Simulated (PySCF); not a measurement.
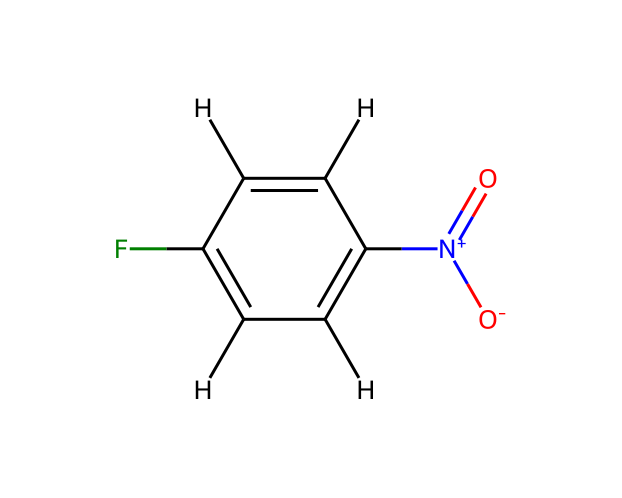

Skeletal drawing of a molecule.

Give its SMILES.

Answer. O=[N+]([O-])c1ccc(F)cc1

Give the formula, hydrogens included.

Answer. C6H4FNO2.

An optimisation with PBE0-D3(BJ)/def2-SVP gave a structure of which point group?

Answer. C2v. Other conformers may differ.

The parts below concern this one geometry. Atoms keep their numbers from picture to picture. The computed structure is the end point of a PBE0-D3(BJ)/def2-SVP optimisation. No frequency run is at hand to confirm it as a minimum.

### Shape

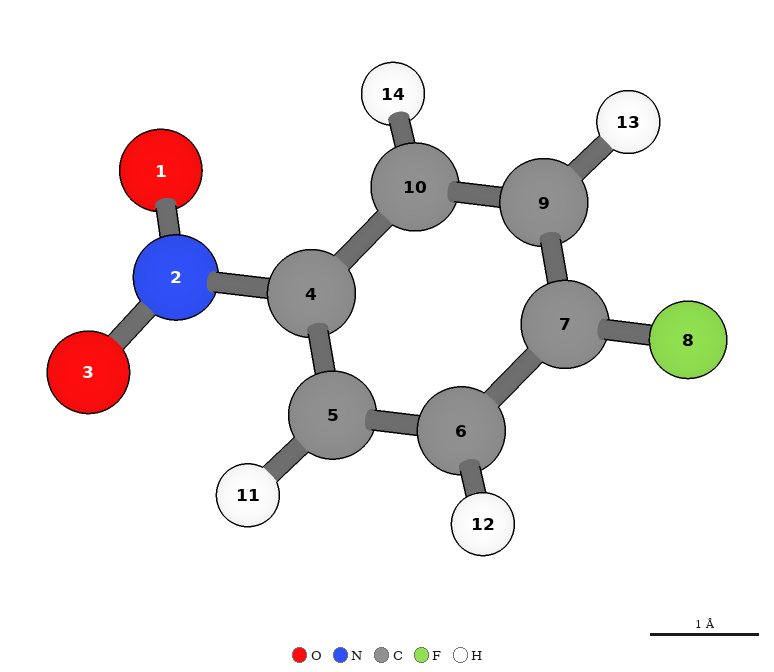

The atoms are numbered. No frequency run is at hand to confirm it as a minimum.

Describe the coordination of atom 7.

Answer. C7 has 3 neighbours (C6 at 1.39, F8 at 1.33, C9 at 1.39 Å); the arrangement is trigonal planar.

How are the neighbours of atom 6 arranged?

Answer. C6 has 3 neighbours (C5 at 1.39, C7 at 1.39, H12 at 1.09 Å); the arrangement is trigonal planar.

Describe the coordination of atom 5.

Answer. C5 has 3 neighbours (C4 at 1.39, C6 at 1.39, H11 at 1.09 Å); the arrangement is trigonal planar.

Describe the coordination of atom 2.

Answer. N2 has 3 neighbours (O1 at 1.21, O3 at 1.21, C4 at 1.47 Å); the arrangement is trigonal planar.

What is the dihedral angle O3–N2–C4–C10?

Answer. 180° in size, that is anti.

### Quadrupole coupling

No frequency run is at hand to confirm it as a minimum. Electric field gradients from the ground-state density, B3LYP/pcJ-1 (PySCF 2.14.0), non-relativistic apart from any core potentials.

Give the largest field-gradient component, the quadrupole coupling constant and the asymmetry for 17O at O1 (Q = −25.6 mb), 14N at N2 (Q = 20.44 mb).

| atom | V_zz (a.u.) | e²qQ/h (MHz) | η |
| --- | --- | --- | --- |
| O1 | −2.317 | 13.94 | 0.57 |
| N2 | −0.238 | −1.14 | 0.40 |

### Dipole moment

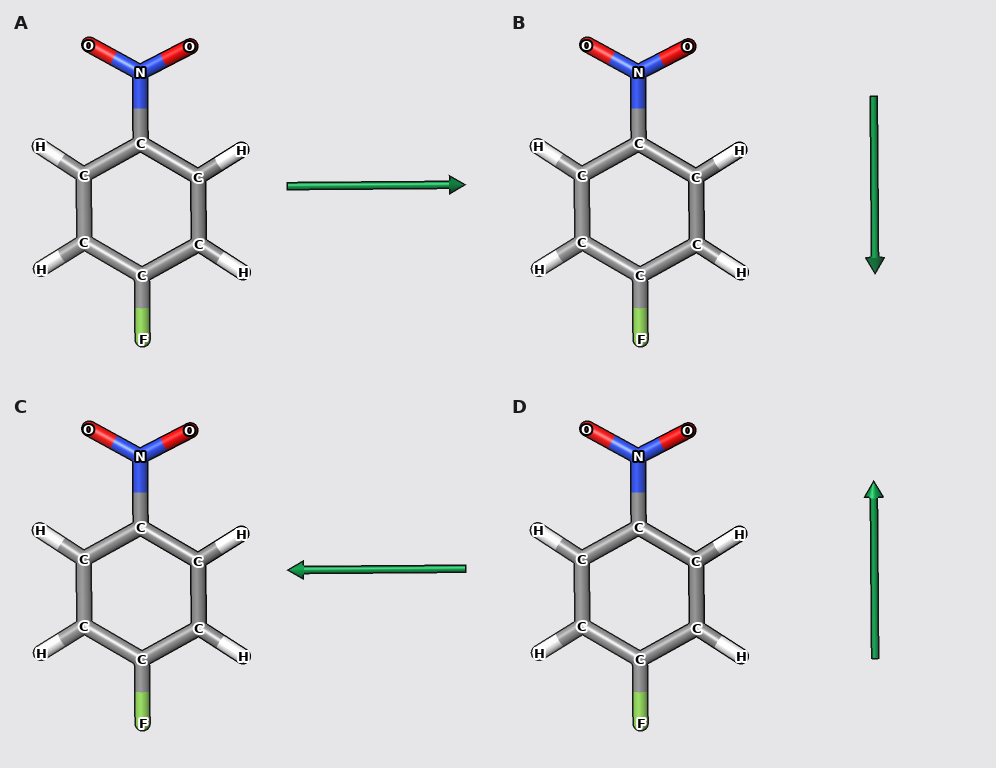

The same molecule four times, each with an arrow. No frequency run is at hand to confirm it as a minimum. Method: HF/pcSseg-1, gas phase (PySCF 2.14.0).

Which arrow points along the dipole moment, from the negative to the positive end?

Answer. B. The dipole moment is 3.46 D.

### Charges

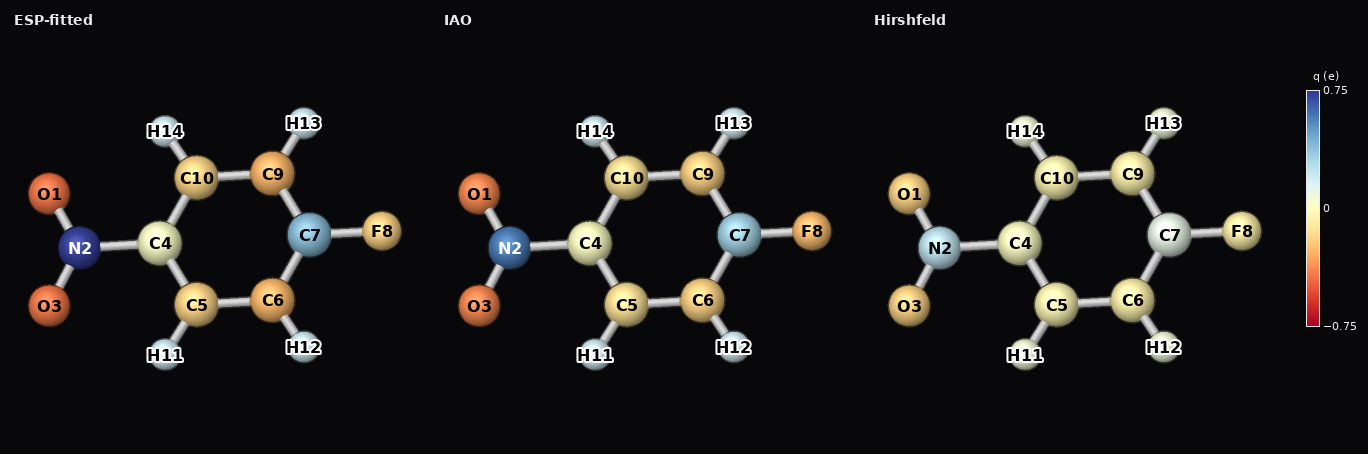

Atomic charges of one calculation by 3 schemes, on one colour scale. No frequency run is at hand to confirm it as a minimum. Method: PBE0/pcSseg-1 (PySCF 2.14.0).

Which scheme gives the most polar picture (largest mean size of the charges)?

Answer. The ESP-fitted charges are the largest in size here, and the Hirshfeld charges the smallest.

On which atom do the schemes disagree most?

Answer. On N2 (from 0.24 to 0.73 e).

List the charges (e), one line for each set of equivalent atoms.

```json
{"atom": "O1, O3", "ESP-fitted": "−0.42", "IAO": "−0.39", "Hirshfeld": "−0.18"}
{"atom": "N2", "ESP-fitted": "0.73", "IAO": "0.58", "Hirshfeld": "0.24"}
{"atom": "C4", "ESP-fitted": "0.02", "IAO": "0.01", "Hirshfeld": "0.01"}
{"atom": "C5, C10", "ESP-fitted": "−0.18", "IAO": "−0.12", "Hirshfeld": "−0.03"}
{"atom": "C6, C9", "ESP-fitted": "−0.26", "IAO": "−0.19", "Hirshfeld": "−0.06"}
{"atom": "C7", "ESP-fitted": "0.38", "IAO": "0.32", "Hirshfeld": "0.11"}
{"atom": "F8", "ESP-fitted": "−0.18", "IAO": "−0.25", "Hirshfeld": "−0.06"}
{"atom": "H11, H14", "ESP-fitted": "0.19", "IAO": "0.19", "Hirshfeld": "0.06"}
{"atom": "H12, H13", "ESP-fitted": "0.19", "IAO": "0.18", "Hirshfeld": "0.07"}
```

### Spin–spin coupling

No frequency run is at hand to confirm it as a minimum. Method: B3LYP/pcJ-1 indirect spin-spin coupling, non-relativistic, gas phase (PySCF 2.14.0). Isotopes: 13C, 19F, 1H, 15N, 17O.

Give the spin–spin coupling constants of these pairs, with the number of bonds between them: C6/F8, F8/C9, C5/F8, F8/H12.

```csv
pair,bonds apart,J (Hz)
"C6, F8",2,21.2
"F8, C9",2,20.8
"C5, F8",3,7.7
"F8, H12",3,8.2
```

Density functionals are unreliable for couplings to fluorine, so those rows may be far off.

Wall times with 14 atoms in the input: HF/pcSseg-1 NMR shielding, 13 s; PBE0/pcSseg-1 NMR shielding, 24 s; B3LYP/pcJ-1 indirect spin-spin coupling, 58 s; PBE0-D3(BJ)/def2-SVP geometry optimisation, 81 s. They ran on one thread of Arm Neoverse V1. The times give a sense of scale, and aren't a controlled comparison. The hosts were shared, so the times are rough.
